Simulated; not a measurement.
## Electronic structure of YBi3P4 in real space

The calculation's input:

```
crystal:
  lattice:
    - [6.16889659, 0.0, 0.0]
    - [0.0, 6.16889659, 0.0]
    - [0.0, 0.0, 6.16889659]
  atoms:
    - { symbol: "Y", position: [0.0, 0.0, 0.0] }
    - { symbol: Bi, position: [0.0, 0.5, 0.0] }
    - { symbol: Bi, position: [0.0, 0.0, 0.5] }
    - { symbol: Bi, position: [0.5, 0.0, 0.0] }
    - { symbol: P, position: [0.7629189, 0.2370811, 0.7629189] }
    - { symbol: P, position: [0.2370811, 0.7629189, 0.7629189] }
    - { symbol: P, position: [0.7629189, 0.7629189, 0.2370811] }
    - { symbol: P, position: [0.2370811, 0.2370811, 0.2370811] }
kpoints:
  mp_grid: { grid: [4, 4, 4] }
hamiltonian:
  xc: pbesol
scf:
  occupations: { method: fermi_dirac, width: 0.03 }
relax:
  f_tol: 0.01
  cell: {}
  max_steps: 120
output:
  write_density: true
  write_potential: true
  elf: true
  volumetric_format: npy
```

Command:

```sh
dft run input.yaml --threads 4 --pin off --max-ram 4608MiB --backend cpu --events-out ev --progress --plain --runs-dir out
```

Below, planes, directions and counts refer to the conventional cell (a = 6.70 Å, b = 6.70 Å, c = 6.70 Å, α = 90.00°, β = 90.00°, γ = 90.00°).

The fields are those of the run's last geometry, not of the input's.

Space group P-43m; a cell that goes back to a database of computed crystals (as listed there, or changed since), not necessarily the ambient phase; started from the VCu3S4-215 prototype, which need not be the ambient phase.

All numbers below come from DFT, PBEsol, plane waves, PAW.

Core electrons are frozen (PAW), and the valence fields are smoothed inside the atomic spheres.

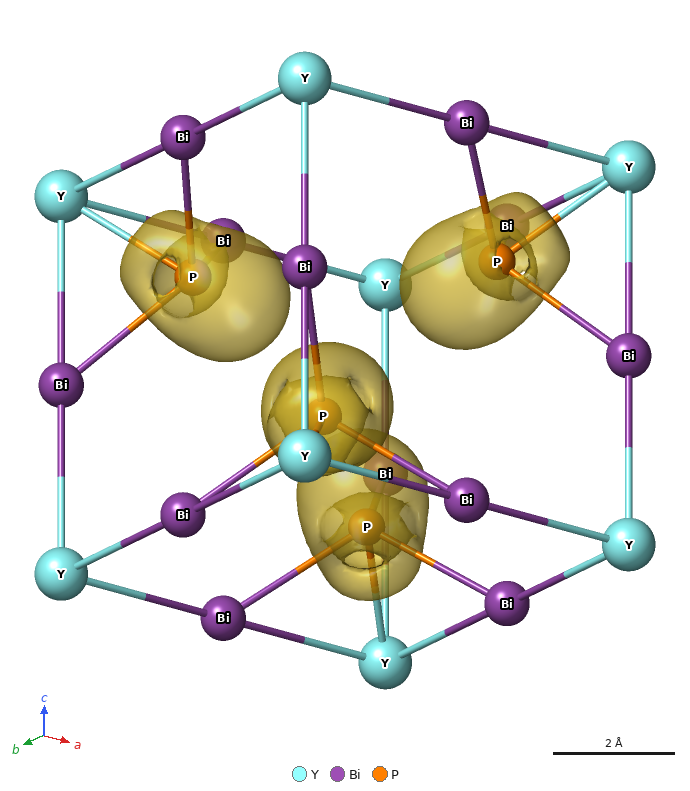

Figure 1. Isosurface of the ELF at 0.75 (yellow), seen at an oblique angle. Only the valence region is drawn (cores and ρ < 0.01 e/Å³ removed). Sticks mark near contacts.

**Identify the bonds, lone pairs and shells in this picture.**

The ELF exceeds this value in four regions wrapped around P (the valence shell of each), counted in one cell of 8 atoms. Any copies at cell faces, edges or corners count once.


Y–P (2.69 Å): the ELF peaks at about 0.90 in the valence shell of P, 0.9 Å from its nucleus, and is about 0.45 at the midpoint. Bi–P (2.84 Å): the ELF peaks at about 0.80 in the valence shell of P, 0.9 Å from its nucleus, and drops to about 0.35 between the two atoms.

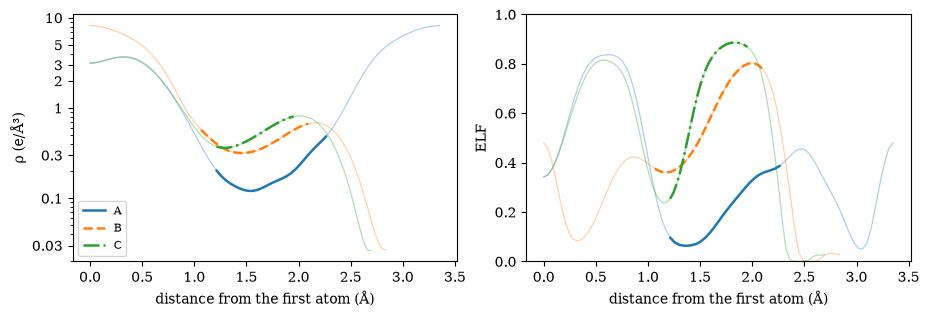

Figure 2. Valence charge density (pseudo) and electron localisation function along straight lines between neighbouring atoms. Thin, pale parts lie inside the atomic spheres.

**Which curve belongs to which contact (Bi–P, Y–Bi and Y–P)? The first atom named is at distance zero.**

Curve A: Y–Bi (3.35 Å): ρ is about 0.13 e/Å³ halfway; the ELF is about 0.15 at the midpoint; no shared electron pair shows on this line. Curve B: Bi–P (2.84 Å): the density is about 0.32 e/Å³ at the midpoint; the ELF peaks at about 0.80 in the valence shell of P, 0.9 Å from its nucleus, and drops to about 0.35 between the two atoms. Curve C: Y–P (2.69 Å): the density is about 0.37 e/Å³ at the midpoint; the ELF peaks at about 0.90 in the valence shell of P, 0.9 Å from its nucleus, and is about 0.45 at the midpoint.

Time and hardware: the PBEsol relaxation behind this (8 atoms in its input) took 29 s on 4 threads of Arm Neoverse V1, with a peak memory of 0.7 GiB. The host was shared, so the time is rough. The program was a development build.
